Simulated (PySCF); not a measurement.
Run report: C₂H₂F₂, NMR shielding calculation

C₂H₂F₂, computed with GIAO HSE06/pcSseg-1 NMR shielding, non-relativistic, gas phase (PySCF 2.14.0).

The geometry comes from this level: GFN2-xTB. Figures and captions count atoms from 1; the log counts them from 0 in places.

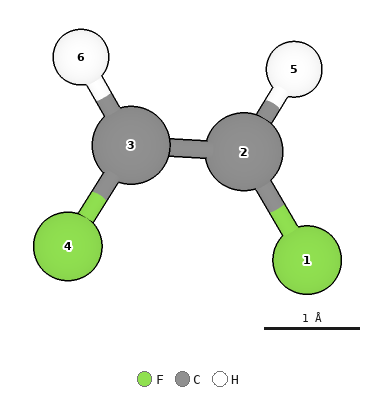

Figure 1. The input geometry (ball-and-stick view, seen at a tilt; atoms are numbered from 1 in the order of the input). Bond lengths as drawn: C–C 1.32 Å, C–F 1.33 Å and C–H 1.08 Å.

Results in brief

```json
{"quantity": "outcome", "value": "converged"}
{"quantity": "total energy", "value": "−276.769400 hartree"}
{"quantity": "HOMO", "value": "−7.21 eV"}
{"quantity": "LUMO", "value": "0.05 eV"}
{"quantity": "dipole moment", "value": "2.40 D"}
{"quantity": "isotropic shielding, F", "value": "335.5 ppm"}
{"quantity": "isotropic shielding, C", "value": "40.3 ppm"}
{"quantity": "isotropic shielding, H", "value": "25.3 ppm"}
{"quantity": "hardware", "value": "1 CPU thread, shared host"}
{"quantity": "wall time", "value": "4.6 s"}
{"quantity": "peak memory", "value": "0.35 GiB"}
```

Remarks

Settings chosen away from the usual ones: HSE06/pcSseg-1.

Input file
```
{"job": {"kind": "nmr", "xc": "HSE06", "basis": "pcSseg-1", "pop": false}, "charge": 0, "multiplicity": 1}
F     -1.384483     1.050685     0.165048
C     -0.646943    -0.061373     0.135506
C      0.649153    -0.074612    -0.119832
F      1.365310     1.021884    -0.377527
H     -1.215087    -0.954748     0.342315
H      1.235171    -0.979845    -0.140787
```

The first line tells a small driver script what to run in PySCF; the rest is the geometry in Å.

Command:
```bash
OMP_NUM_THREADS=1 python <driver script> task.json out
```

Output
```
coarse grid: 5584 points
cycle   1  E = -276.6917514799  dE =  5.018e-01  |g| = 5.003e-01  |ddm| = 2.087e+00
cycle   2  E = -276.6459912636  dE =  4.576e-02  |g| = 7.525e-01  |ddm| = 7.900e-01
cycle   3  E = -276.7291148647  dE = -8.312e-02  |g| = 6.416e-02  |ddm| = 5.327e-01
cycle   4  E = -276.7298554715  dE = -7.406e-04  |g| = 1.143e-02  |ddm| = 4.389e-02
cycle   5  E = -276.7298868503  dE = -3.138e-05  |g| = 3.635e-03  |ddm| = 1.116e-02
cycle   6  E = -276.7298889308  dE = -2.081e-06  |g| = 1.921e-04  |ddm| = 2.584e-03
final grid: 56368 points
cycle   7  E = -276.7693780103  dE = -1.760e-05  |g| = 1.235e-02  |ddm| = 1.772e-02
cycle   8  E = -276.7693423902  dE =  3.562e-05  |g| = 1.968e-02  |ddm| = 1.759e-02
cycle   9  E = -276.7694004666  dE = -5.808e-05  |g| = 2.924e-04  |ddm| = 1.140e-02
cycle  10  E = -276.7694004851  dE = -1.848e-08  |g| = 5.527e-05  |ddm| = 3.434e-04
cycle  11  E = -276.7694004854  dE = -2.944e-10  |g| = 3.880e-05  |ddm| = 6.067e-05
cycle  12  E = -276.7694004858  dE = -3.652e-10  |g| = 6.617e-06  |ddm| = 3.246e-05
```

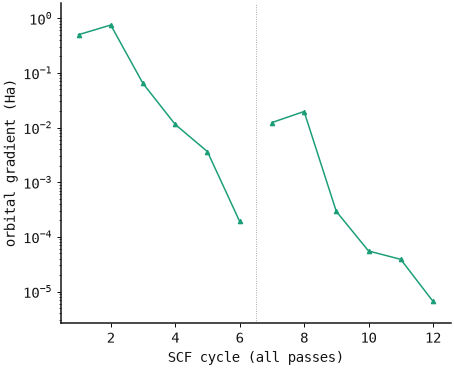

Figure 2. Convergence of the self-consistent field: orbital gradient against the SCF cycle. The dotted line marks the change from a coarse to the final integration grid. The first 6 cycles use a coarse grid, the final grid takes over at cycle 7, and the field converges after 12 cycles in all.

```
converged SCF energy = -276.7694004858

GIAO shielding tensors (ppm)
atom      isotropic    diamagn.    paramagn.     s11        s22        s33       span
  0 F      335.521     470.455    -134.934    249.076    287.362    470.125    221.049
  1 C       40.290     249.829    -209.540    -41.426     74.493     87.802    129.228
  2 C       40.277     249.823    -209.546    -41.397     74.416     87.812    129.209
  3 F      335.476     470.454    -134.979    249.005    287.307    470.114    221.109
  4 H       25.260      29.389      -4.129     23.431     24.572     27.777      4.347
  5 H       25.266      29.397      -4.131     23.433     24.579     27.786      4.353
```

Hardware used: one thread of Arm Neoverse V1. The machine was shared with other jobs.
